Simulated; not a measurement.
## 1T-PbSTe under 1T-SnS2, AA: dipole of the cell against applied field, fitted and tested on a withheld row

System: 1T-PbSTe under 1T-SnS2, AA, 1 Te, 1 Pb, 3 S and 1 Sn in the cell. Cell as run: a = 3.707, b = 3.707, c = 27.783 Å, angles 90.0, 90.0, 120.0°, 6 atoms. From the study “Stack of 1T-PbSTe under 1T-SnS2, unshifted in a perpendicular field”.

Method: plane-wave DFT, PBE-D3(BJ), built-in PAW; response to a field along the normal, atoms held. The program's warnings: xc potential rough in thin density. There is no gap over 0.03 eV, with or without the field. The field series itself is without spin-orbit coupling.

The table, with one value held back:

| applied field (V/Å) | dipole of the cell (e·Å) |
| --- | --- |
| -0.25 | -0.2379 |
| -0.03 | -0.0703 |
| 0 | -0.0474 |
| 0.03 | -0.0246 |
| 0.15 | ? |
| 0.25 | 0.1432 |

Q: What dipole of the cell should the row at applied field = 0.15 V/Å hold? Fit a suitable law to the other rows.

**Law.** In a weak field the induced dipole is proportional to the field, so the points should lie on a straight line whose intercept is the permanent dipole. In symbols, p = c0 + c1 F, with dipole of the cell in e·Å.

**Fit.** Least squares on 5 rows: the means are 0 for F and -0.0474 for the value; the sums about the means are Sxx = 0.1268 and Sxy = 0.096646. So c1 = Sxy/Sxx = 0.762192 and c0 = -0.0474 − c1 × 0 = -0.0474.

| applied field (V/Å) | computed | fit | computed − fit |
| --- | --- | --- | --- |
| -0.25 | -0.2379 | -0.23795 | 0.00005 |
| -0.03 | -0.0703 | -0.07027 | -0.00003 |
| 0 | -0.0474 | -0.04740 | 0.00000 |
| 0.03 | -0.0246 | -0.02453 | -0.00007 |
| 0.25 | 0.1432 | 0.14315 | 0.00005 |

The slope, 0.762 e Å²/V, is the response of the cell; times 14.40 eV Å it is a polarisability volume α of 11 Å³. Over the cell's area of 11.9 Å², 4πα/A = 11.6 Å, which in a slab model is d (1 − 1/ε).

**Prediction.** At applied field = 0.15 V/Å the law predicts 0.06693 e·Å. The computed value is 0.0669 e·Å, within one unit of its last digit of the prediction. The row lies between fitted rows, so this is an interpolation. The miss is of the size of the rounding of the printed values.

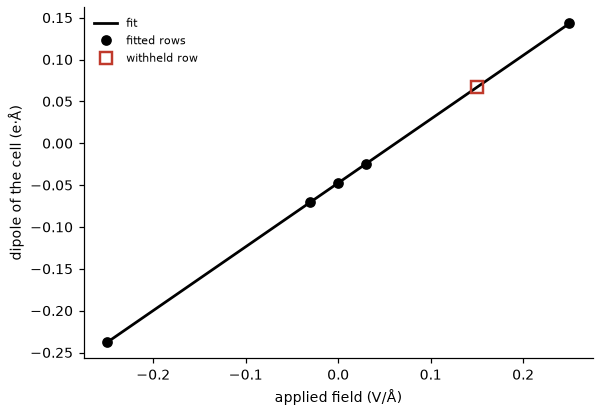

The rows, the fitted law and the withheld row.

Measured cost of this study's runs, whether or not they are used above (PBE-D3(BJ), SnTePbS3, 6 atoms, k-mesh 18×18×1, cutoff 420 eV), all on 4 threads of Intel Xeon Platinum 8488C (Sapphire Rapids), shared host:

| run | runs | wall time |
| --- | --- | --- |
| SCF, bands and DOS | 2 | 23 to 25 s each |
| SCF and bands | 4 | 16 to 17 s each |

[Hosts, paths, dates, database ids (printed as entryN), source tags and the programs' standing remarks are cut or masked in the printed files.]

[Maps of the electrostatic potential energy from the program leave out the sawtooth potential of an applied field or a dipole correction, so their vacuum need not be flat; planar profiles and work functions include it.]
